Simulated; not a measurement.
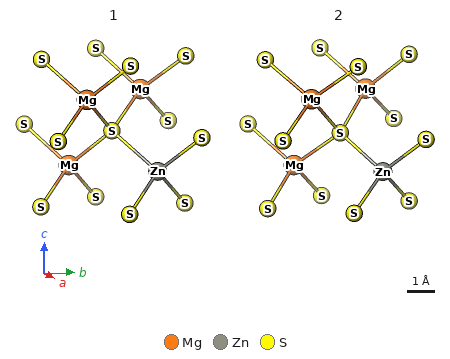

Two geometries of crystalline Mg₂₄Zn₈S₃₂ (a generated structure), drawn at one scale. One is the start of a relaxation, the other its converged end. Style: ball-and-stick. Shown: the atoms within 4.2 Å of the atom that moves most (axes of the cell of the calculation (origin shifted)), slightly off an axis.

The calculation used an electronic-structure code, DFT, PBEsol, PAW, plane waves. Settings: plane-wave cutoff 420 eV; k-point mesh 1 × 1 × 1; mesh shifted by (0.25, 0.25, 0.25); no spin polarisation; cell relaxed at fixed shape; force threshold 0.03 eV/Å; at most 80 steps.

Which one is relaxed?

Structure 2 is the relaxed one. The atom that moves furthest is an S atom (0.17 Å along [3 3 −2]). Largest moves by element: S 0.17 Å, Mg 0.10 Å, Zn 0.09 Å. The cell doesn't change. Near-neighbour distances that change, for instance: S–Zn 2.497 → 2.333 Å, S–Zn 2.446 → 2.334 Å, Mg–S 2.366 → 2.455 Å, S–Zn 2.425 → 2.337 Å. Bond angles that change, for instance: Mg–S–Zn 105.1° → 110.9°, Mg–S–Mg 112.0° → 107.1°, S–Mg–S 108.5° → 112.9°. The space group stays P1 (No. 1). The energy falls by 19.2 meV per atom in 3 geometry steps. Largest force component: 1.2 eV/Å at the start, 0.026 eV/Å at the end. Pressure: 0.15 GPa at the start and −0.03 GPa at the end. Cost: 28 s on 1 × NVIDIA H100 80GB HBM3 with 4 threads of AMD EPYC 7R13 Processor, peak memory 1.5 GiB.
